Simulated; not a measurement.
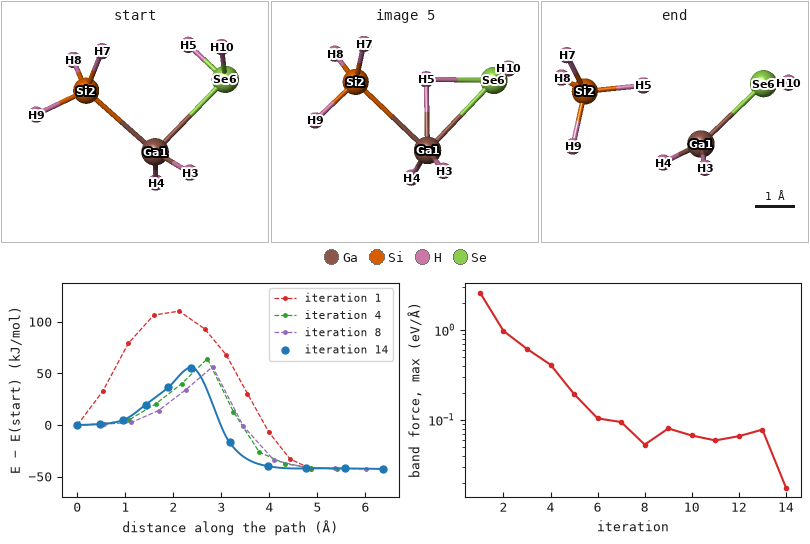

A search for the minimum-energy path of GaSiH7Se by the nudged elastic band. Images are numbered from 0 (start) to 10 (end). The plot follows the band through its iterations. The picture is a ball-and-stick view, seen at a tilt.

The calculation used RKS PBE-D4/def2-SVP. Set-up: 9 movable images; climbing image; force threshold 0.05 eV/Å; iteration limit 47; starting path through a guess of the saddle point.

### Did the band converge, and can the barrier be trusted?

The result is final at these settings. The band converged in 14 iterations. The largest component of the band force went from 2.6 to 0.018 eV/Å. The climbing image converged on the top of the path. Its vibrational analysis gives one imaginary mode (628i cm⁻¹), as a transition state must have. The first iteration put the highest image at 110.4 kJ/mol. Forward barrier 55.7 kJ/mol, backward barrier 98.2 kJ/mol, with image 5 at the top; the reaction energy is −42.5 kJ/mol.

Cost: 5.2 min on 2 threads of Intel(R) Xeon(R) Platinum 8488C (Sapphire Rapids), on a shared host, peak memory 0.19 GiB.
